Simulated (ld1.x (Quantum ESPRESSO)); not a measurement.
## Pseudopotential generation, with input and output: At

- system: astatine (At, Z = 85), core [Xe] 4f14 5d10, reference valence 6s2 6p5, valence charge 7.
- method: PAW potential, PBE, fully relativistic, made with ld1.x (Quantum ESPRESSO) 7.5

### Input file
```
 &input
   title='At', zed=85., rel=2, dft='PBE', iswitch=3,
   config='[Xe] 4f14 5d10 6s2 6p5 6d-2', rel_dist='average',
   nld=5, rlderiv=2.20, eminld=-3.0, emaxld=5.0, deld=0.02
 /
 &inputp
   pseudotype=3, lpaw=.true., tm=.true., lloc=-1, rcloc=1.65,
   nlcc=.true., new_core_ps=.true., rcore=1.40,
   which_augfun='PSQ', rmatch_augfun=1.05,
   file_pseudopw='At.UPF', file_wfcaegen='ae.wfc', file_wfcncgen='nc.wfc', file_beta='beta', file_chi='chi', file_wfcusgen='us.wfc'
 /
6
6S  1  0   2.00   0.00  1.45  2.00  0.0
6S  1  0   0.00   0.90  1.45  2.00  0.0
6P  2  1   5.00   0.00  1.40  1.85  0.0
6P  2  1   0.00   0.40  1.40  1.85  0.0
6D  3  2  -2.00   0.45  1.60  1.90  0.0
6D  3  2  -2.00   3.20  1.60  1.90  0.0
 &test
   configts(1)='6s2 6p5'
 /
```

Hardware: 1 CPU thread, shared host.

Run as:
```bash
ld1.x < At.in > At.out
```

### The program's output
```
     Program LD1 v.7.5
     --------------------------- All-electron run ----------------------------

     At
     dirac relativistic calculation

     atomic number is 85.00
     dft =PBE   lsd =0 sic =0 latt =0  beta=0.20 tr2=1.0E-14
     Exchange-correlation= PBE
                           (   1   4   3   4   0   0   0)
     mesh =1285 r(mesh) = 100.21809 a.u. xmin = -7.00 dx = 0.01250
     1 Ry =  13.60569312 eV, c = 137.03599908

     n l j   nl                  e(Ry)          e(Ha)          e(eV)
     Spin orbit split results
     1 0 0.5 1S 1( 2.00)     -7038.1034     -3519.0517    -95758.2750
     2 0 0.5 2S 1( 2.00)     -1274.6628      -637.3314    -17342.6703
     2 1 0.5 2P 1( 2.00)     -1225.5337      -612.7669    -16674.2355
     2 1 1.5 2P 1( 4.00)     -1034.3808      -517.1904    -14073.4684
     3 0 0.5 3S 1( 2.00)      -310.9351      -155.4675     -4230.4875
     3 1 0.5 3P 1( 2.00)      -288.7437      -144.3719     -3928.5583
     3 1 1.5 3P 1( 4.00)      -245.6500      -122.8250     -3342.2387
     4 0 0.5 4S 1( 2.00)       -73.2166       -36.6083      -996.1629
     4 1 0.5 4P 1( 2.00)       -63.4893       -31.7446      -863.8158
     4 1 1.5 4P 1( 4.00)       -52.7279       -26.3640      -717.4001
     3 2 1.5 3D 1( 4.00)      -209.6442      -104.8221     -2852.3544
     3 2 2.5 3D 1( 6.00)      -200.5862      -100.2931     -2729.1142
     5 0 0.5 5S 1( 2.00)       -13.6499        -6.8250      -185.7164
     5 1 0.5 5P 1( 2.00)       -10.1793        -5.0896      -138.4961
     5 1 1.5 5P 1( 4.00)        -7.9885        -3.9942      -108.6890
     4 2 1.5 4D 1( 4.00)       -36.9975       -18.4987      -503.3762
     4 2 2.5 4D 1( 6.00)       -34.9916       -17.4958      -476.0847
     4 3 2.5 4F 1( 6.00)       -14.4955        -7.2477      -197.2212
     4 3 3.5 4F 1( 8.00)       -14.0183        -7.0091      -190.7280
     5 2 1.5 5D 1( 4.00)        -3.0649        -1.5324       -41.6999
     5 2 2.5 5D 1( 6.00)        -2.7774        -1.3887       -37.7883
     6 0 0.5 6S 1( 2.00)        -1.4139        -0.7069       -19.2366
     6 1 0.5 6P 1( 1.67)        -0.6506        -0.3253        -8.8525
     6 1 1.5 6P 1( 3.33)        -0.4329        -0.2165        -5.8903
     Averaged results
     1 0     1S 1( 2.00)     -7038.1034     -3519.0517    -95758.2750
     2 0     2S 1( 2.00)     -1274.6628      -637.3314    -17342.6703
     2 1     2P 1( 6.00)     -1098.0985      -549.0492    -14940.3908
     3 0     3S 1( 2.00)      -310.9351      -155.4675     -4230.4875
     3 1     3P 1( 6.00)      -260.0146      -130.0073     -3537.6785
     4 0     4S 1( 2.00)       -73.2166       -36.6083      -996.1629
     4 1     4P 1( 6.00)       -56.3151       -28.1575      -766.2053
     3 2     3D 1(10.00)      -204.2094      -102.1047     -2778.4103
     5 0     5S 1( 2.00)       -13.6499        -6.8250      -185.7164
     5 1     5P 1( 6.00)        -8.7188        -4.3594      -118.6247
     4 2     4D 1(10.00)       -35.7939       -17.8970      -487.0013
     4 3     4F 1(14.00)       -14.2228        -7.1114      -193.5108
     5 2     5D 1(10.00)        -2.8924        -1.4462       -39.3529
     6 0     6S 1( 2.00)        -1.4139        -0.7069       -19.2366
     6 1     6P 1( 5.00)        -0.5055        -0.2528        -6.8777

     final scf error:  2.1E-15 reached in  29 iterations

     Etot =  -45855.292229 Ry,  -22927.646115 Ha, -623893.034136 eV

     Ekin =   54163.800661 Ry,   27081.900331 Ha,  736936.050169 eV
     Encl = -116706.351110 Ry,  -58353.175555 Ha,-1587870.798709 eV
     Eh   =   17518.687489 Ry,    8759.343745 Ha,  238353.885895 eV
     Exc  =    -831.429269 Ry,    -415.714635 Ha,  -11312.171491 eV

     normalization and overlap integrals

     s(1S/1S) =  1.000000  <r> =   0.0153  <r2> =    0.0003  r(max) =   0.0093
     s(2S/2S) =  1.000000  <r> =   0.0636  <r2> =    0.0049  r(max) =   0.0541
     s(2P/2P) =  1.000000  <r> =   0.0520  <r2> =    0.0034  r(max) =   0.0400
     s(2P/2P) =  1.000000  <r> =   0.0613  <r2> =    0.0046  r(max) =   0.0477
     s(3S/3S) =  1.000000  <r> =   0.1652  <r2> =    0.0314  r(max) =   0.1526
     s(3P/3P) =  1.000000  <r> =   0.1559  <r2> =    0.0284  r(max) =   0.1433
     s(3P/3P) =  1.000000  <r> =   0.1728  <r2> =    0.0347  r(max) =   0.1584
     s(4S/4S) =  1.000000  <r> =   0.3630  <r2> =    0.1489  r(max) =   0.3438
     s(4P/4P) =  1.000000  <r> =   0.3632  <r2> =    0.1503  r(max) =   0.3395
     s(4P/4P) =  1.000000  <r> =   0.3983  <r2> =    0.1803  r(max) =   0.3753
     s(3D/3D) =  1.000000  <r> =   0.1498  <r2> =    0.0263  r(max) =   0.1234
     s(3D/3D) =  1.000000  <r> =   0.1549  <r2> =    0.0280  r(max) =   0.1281
     s(5S/5S) =  1.000000  <r> =   0.7893  <r2> =    0.6974  r(max) =   0.7370
     s(5P/5P) =  1.000000  <r> =   0.8349  <r2> =    0.7844  r(max) =   0.7652
     s(5P/5P) =  1.000000  <r> =   0.9206  <r2> =    0.9539  r(max) =   0.8456
     s(4D/4D) =  1.000000  <r> =   0.4000  <r2> =    0.1847  r(max) =   0.3614
     s(4D/4D) =  1.000000  <r> =   0.4110  <r2> =    0.1948  r(max) =   0.3706
     s(4F/4F) =  1.000000  <r> =   0.4149  <r2> =    0.2044  r(max) =   0.3270
     s(4F/4F) =  1.000000  <r> =   0.4208  <r2> =    0.2102  r(max) =   0.3312
     s(5D/5D) =  1.000000  <r> =   1.1027  <r2> =    1.3963  r(max) =   0.9463
     s(5D/5D) =  1.000000  <r> =   1.1400  <r2> =    1.4939  r(max) =   0.9825
     s(6S/6S) =  1.000000  <r> =   1.9579  <r2> =    4.3236  r(max) =   1.7243
     s(6P/6P) =  1.000000  <r> =   2.3752  <r2> =    6.4682  r(max) =   1.9785
     s(6P/6P) =  1.000000  <r> =   2.7580  <r2> =    8.7754  r(max) =   2.2702

     ------------------------ End of All-electron run ------------------------

     --------------------- Generating PAW atomic setup --------------------

      Generating local potential from pseudized AE potential:
      Matching radius rcloc =   1.6500

      Local pseudo, rcloc= 1.661 Estimated cut-off energy=     9.14 Ry

      Computing core charge for nlcc:

       r > 1.41 : true rho core
      Core charge pseudized with two Bessel functions
      Integrated core pseudo-charge :  23.66

     Fully relativistic calculation: |psi|^2

     Wfc 6S LC norm =  0.99985023 SC norm =  0.00014577 missing  0.00000399
     Speed at rcutus      0.775 a.u.,  v/c =  0.005658,  (v/c)^2 =  0.00003202

     Wfc 6P LC norm =  0.99990071 SC norm =  0.00009884 missing  0.00000045
     Speed at rcutus      1.087 a.u.,  v/c =  0.007932,  (v/c)^2 =  0.00006292

     Wfc 6P LC norm =  0.99992765 SC norm =  0.00006479 missing  0.00000756
     Speed at rcutus      0.957 a.u.,  v/c =  0.006985,  (v/c)^2 =  0.00004879
      Wfc-us  6S rcutus= 1.979  Estimated cut-off energy=    12.11 Ry
      Wfc-us  6S rcutus= 1.979  Estimated cut-off energy=    17.13 Ry
      Wfc-us  6P rcutus= 1.836  Estimated cut-off energy=    21.73 Ry
      Wfc-us  6P rcutus= 1.836  Estimated cut-off energy=    20.86 Ry
      Wfc-us  6P rcutus= 1.836  Estimated cut-off energy=    23.14 Ry
      Wfc-us  6P rcutus= 1.836  Estimated cut-off energy=    21.75 Ry
      Wfc-us  6D rcutus= 1.882  Estimated cut-off energy=    61.15 Ry
      Wfc-us  6D rcutus= 1.882  Estimated cut-off energy=    60.64 Ry
      Wfc-us  6D rcutus= 1.882  Estimated cut-off energy=    30.55 Ry
      Wfc-us  6D rcutus= 1.882  Estimated cut-off energy=    30.13 Ry

     Required augmentation: PSQ   radius:    1.050000

     Q pseudized with Bessel functions
     Expected ecutrho=     391.7095 due to l1=  1   l2=  2

     Estimated PAW energy = -847.388205 Ryd

     The PAW screened D coefficients
     5.03335     4.23622     0.00000     0.00000     0.00000     0.00000
     0.00000     0.00000     0.00000     0.00000
     4.23622     3.60202     0.00000     0.00000     0.00000     0.00000
     0.00000     0.00000     0.00000     0.00000
     0.00000     0.00000     0.96719     0.00000     1.00929     0.00000
     0.00000     0.00000     0.00000     0.00000
     0.00000     0.00000     0.00000     0.37177     0.00000     0.50689
     0.00000     0.00000     0.00000     0.00000
     0.00000     0.00000     1.00929     0.00000     1.05317     0.00000
     0.00000     0.00000     0.00000     0.00000
     0.00000     0.00000     0.00000     0.50689     0.00000     0.68758
     0.00000     0.00000     0.00000     0.00000
     0.00000     0.00000     0.00000     0.00000     0.00000     0.00000
    -4.00614     0.00000    -0.89683     0.00000
     0.00000     0.00000     0.00000     0.00000     0.00000     0.00000
     0.00000    -3.17534     0.00000    -0.77559
     0.00000     0.00000     0.00000     0.00000     0.00000     0.00000
    -0.89683     0.00000     0.66674     0.00000
     0.00000     0.00000     0.00000     0.00000     0.00000     0.00000
     0.00000    -0.77559     0.00000     0.64065

     The PAW descreened D coefficients (US)
     2.03305     1.62815     0.00000     0.00000     0.00000     0.00000
     0.00000     0.00000     0.00000     0.00000
     1.62815     1.34062     0.00000     0.00000     0.00000     0.00000
     0.00000     0.00000     0.00000     0.00000
     0.00000     0.00000     1.24658     0.00000     1.22044     0.00000
     0.00000     0.00000     0.00000     0.00000
     0.00000     0.00000     0.00000     1.08298     0.00000     1.33299
     0.00000     0.00000     0.00000     0.00000
     0.00000     0.00000     1.22044     0.00000     1.19559     0.00000
     0.00000     0.00000     0.00000     0.00000
     0.00000     0.00000     0.00000     1.33299     0.00000     1.65669
     0.00000     0.00000     0.00000     0.00000
     0.00000     0.00000     0.00000     0.00000     0.00000     0.00000
   -17.73812     0.00000     1.24104     0.00000
     0.00000     0.00000     0.00000     0.00000     0.00000     0.00000
     0.00000   -14.72383     0.00000     1.10664
     0.00000     0.00000     0.00000     0.00000     0.00000     0.00000
     1.24104     0.00000     1.98021     0.00000
     0.00000     0.00000     0.00000     0.00000     0.00000     0.00000
     0.00000     1.10664     0.00000     2.13764

     ------------------- End of pseudopotential generation -------------------

     --------------------------- All-electron run ----------------------------

     At
     dirac relativistic calculation

     atomic number is 85.00
     dft = SLA  PW   PBX  PBC   lsd =0 sic =0 latt =0  beta=0.20 tr2=1.0E-14
     Exchange-correlation=  SLA  PW   PBX  PBC
                           (   1   4   3   4   0   0   0)
     mesh =1285 r(mesh) = 100.21809 a.u. xmin = -7.00 dx = 0.01250
     1 Ry =  13.60569312 eV, c = 137.03599908

     n l j   nl                  e(Ry)          e(Ha)          e(eV)
     Spin orbit split results
     1 0 0.5 1S 1( 2.00)     -7038.1034     -3519.0517    -95758.2750
     2 0 0.5 2S 1( 2.00)     -1274.6628      -637.3314    -17342.6703
     2 1 0.5 2P 1( 2.00)     -1225.5337      -612.7669    -16674.2355
     2 1 1.5 2P 1( 4.00)     -1034.3808      -517.1904    -14073.4684
     3 0 0.5 3S 1( 2.00)      -310.9351      -155.4675     -4230.4875
     3 1 0.5 3P 1( 2.00)      -288.7437      -144.3719     -3928.5583
     3 1 1.5 3P 1( 4.00)      -245.6500      -122.8250     -3342.2387
     4 0 0.5 4S 1( 2.00)       -73.2166       -36.6083      -996.1629
     4 1 0.5 4P 1( 2.00)       -63.4893       -31.7446      -863.8158
     4 1 1.5 4P 1( 4.00)       -52.7279       -26.3640      -717.4001
     3 2 1.5 3D 1( 4.00)      -209.6442      -104.8221     -2852.3544
     3 2 2.5 3D 1( 6.00)      -200.5862      -100.2931     -2729.1142
     5 0 0.5 5S 1( 2.00)       -13.6499        -6.8250      -185.7164
     5 1 0.5 5P 1( 2.00)       -10.1793        -5.0896      -138.4961
     5 1 1.5 5P 1( 4.00)        -7.9885        -3.9942      -108.6890
     4 2 1.5 4D 1( 4.00)       -36.9975       -18.4987      -503.3762
     4 2 2.5 4D 1( 6.00)       -34.9916       -17.4958      -476.0847
     4 3 2.5 4F 1( 6.00)       -14.4955        -7.2477      -197.2212
     4 3 3.5 4F 1( 8.00)       -14.0183        -7.0091      -190.7280
     5 2 1.5 5D 1( 4.00)        -3.0649        -1.5324       -41.6999
     5 2 2.5 5D 1( 6.00)        -2.7774        -1.3887       -37.7883
     6 0 0.5 6S 1( 2.00)        -1.4139        -0.7069       -19.2366
     6 1 0.5 6P 1( 1.67)        -0.6506        -0.3253        -8.8525
     6 1 1.5 6P 1( 3.33)        -0.4329        -0.2165        -5.8903
     Averaged results
     1 0     1S 1( 2.00)     -7038.1034     -3519.0517    -95758.2750
     2 0     2S 1( 2.00)     -1274.6628      -637.3314    -17342.6703
     2 1     2P 1( 6.00)     -1098.0985      -549.0492    -14940.3908
     3 0     3S 1( 2.00)      -310.9351      -155.4675     -4230.4875
     3 1     3P 1( 6.00)      -260.0146      -130.0073     -3537.6785
     4 0     4S 1( 2.00)       -73.2166       -36.6083      -996.1629
     4 1     4P 1( 6.00)       -56.3151       -28.1575      -766.2053
     3 2     3D 1(10.00)      -204.2094      -102.1047     -2778.4103
     5 0     5S 1( 2.00)       -13.6499        -6.8250      -185.7164
     5 1     5P 1( 6.00)        -8.7188        -4.3594      -118.6247
     4 2     4D 1(10.00)       -35.7939       -17.8970      -487.0013
     4 3     4F 1(14.00)       -14.2228        -7.1114      -193.5108
     5 2     5D 1(10.00)        -2.8924        -1.4462       -39.3529
     6 0     6S 1( 2.00)        -1.4139        -0.7069       -19.2366
     6 1     6P 1( 5.00)        -0.5055        -0.2528        -6.8777

     final scf error:  2.1E-15 reached in  29 iterations

     Etot =  -45855.292229 Ry,  -22927.646115 Ha, -623893.034136 eV

     Ekin =   54163.800661 Ry,   27081.900331 Ha,  736936.050169 eV
     Encl = -116706.351110 Ry,  -58353.175555 Ha,-1587870.798709 eV
     Eh   =   17518.687489 Ry,    8759.343745 Ha,  238353.885895 eV
     Exc  =    -831.429269 Ry,    -415.714635 Ha,  -11312.171491 eV

     normalization and overlap integrals

     s(1S/1S) =  1.000000  <r> =   0.0153  <r2> =    0.0003  r(max) =   0.0093
     s(2S/2S) =  1.000000  <r> =   0.0636  <r2> =    0.0049  r(max) =   0.0541
     s(2P/2P) =  1.000000  <r> =   0.0520  <r2> =    0.0034  r(max) =   0.0400
     s(2P/2P) =  1.000000  <r> =   0.0613  <r2> =    0.0046  r(max) =   0.0477
     s(3S/3S) =  1.000000  <r> =   0.1652  <r2> =    0.0314  r(max) =   0.1526
     s(3P/3P) =  1.000000  <r> =   0.1559  <r2> =    0.0284  r(max) =   0.1433
     s(3P/3P) =  1.000000  <r> =   0.1728  <r2> =    0.0347  r(max) =   0.1584
     s(4S/4S) =  1.000000  <r> =   0.3630  <r2> =    0.1489  r(max) =   0.3438
     s(4P/4P) =  1.000000  <r> =   0.3632  <r2> =    0.1503  r(max) =   0.3395
     s(4P/4P) =  1.000000  <r> =   0.3983  <r2> =    0.1803  r(max) =   0.3753
     s(3D/3D) =  1.000000  <r> =   0.1498  <r2> =    0.0263  r(max) =   0.1234
     s(3D/3D) =  1.000000  <r> =   0.1549  <r2> =    0.0280  r(max) =   0.1281
     s(5S/5S) =  1.000000  <r> =   0.7893  <r2> =    0.6974  r(max) =   0.7370
     s(5P/5P) =  1.000000  <r> =   0.8349  <r2> =    0.7844  r(max) =   0.7652
     s(5P/5P) =  1.000000  <r> =   0.9206  <r2> =    0.9539  r(max) =   0.8456
     s(4D/4D) =  1.000000  <r> =   0.4000  <r2> =    0.1847  r(max) =   0.3614
     s(4D/4D) =  1.000000  <r> =   0.4110  <r2> =    0.1948  r(max) =   0.3706
     s(4F/4F) =  1.000000  <r> =   0.4149  <r2> =    0.2044  r(max) =   0.3270
     s(4F/4F) =  1.000000  <r> =   0.4208  <r2> =    0.2102  r(max) =   0.3312
     s(5D/5D) =  1.000000  <r> =   1.1027  <r2> =    1.3963  r(max) =   0.9463
     s(5D/5D) =  1.000000  <r> =   1.1400  <r2> =    1.4939  r(max) =   0.9825
     s(6S/6S) =  1.000000  <r> =   1.9579  <r2> =    4.3236  r(max) =   1.7243
     s(6P/6P) =  1.000000  <r> =   2.3752  <r2> =    6.4682  r(max) =   1.9785
     s(6P/6P) =  1.000000  <r> =   2.7580  <r2> =    8.7754  r(max) =   2.2702

     ------------------------ End of All-electron run ------------------------

     Computing logarithmic derivative in   2.20035

       Warning: n=2, l=1 expected 0 nodes, found 1
       Setting wfc to zero for this iteration
       (This warning will only be printed once per wavefunction)

       Zero norm: self consistency problem; state:  3 (l=  1, j=1.5)

 %%%%%%%%%%%%%%%%%%%%%%%%%%%%%%%%%%%%%%%%%%%%%%%%%%%%%%%%%%%%%%%%%%%%%%%%%%%%%%
     Error in routine new_paw_hamiltonian (1):
     negative rho
 %%%%%%%%%%%%%%%%%%%%%%%%%%%%%%%%%%%%%%%%%%%%%%%%%%%%%%%%%%%%%%%%%%%%%%%%%%%%%%

     stopping ...
```

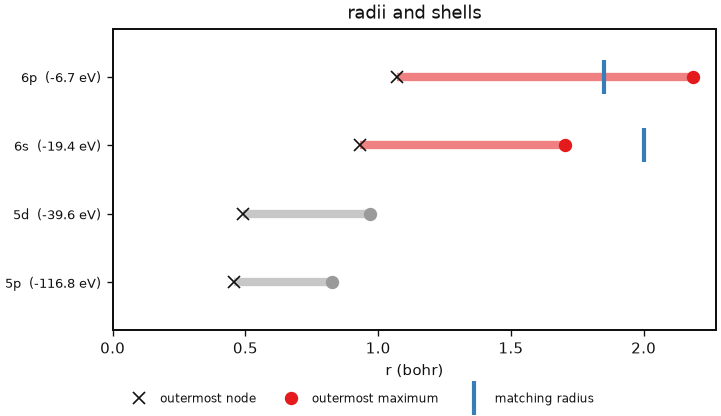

Figure 1. Outer shells of the all-electron reference atom: each bar runs from the outermost node (or the nucleus) to the outermost maximum of u(r); the tick is the radius chosen for the pseudo-wave. Shells without a tick have no pseudo-wave of their own. Levels, nodes and maxima are from ld1.x, scalar-relativistic.

- Radii against the shells: 6s: 2.00 bohr, outside the maximum; 6p: 1.85 bohr, between node and maximum.

### Outcome

```
 quantity                value
  outcome  ended with an error
wall time               0.68 s
```

### What went wrong

The generator stopped with the message “new_paw_hamiltonian: negative rho”. In words: the spherical valence density built from the smooth waves and the augmentation charge turned negative at some radius.
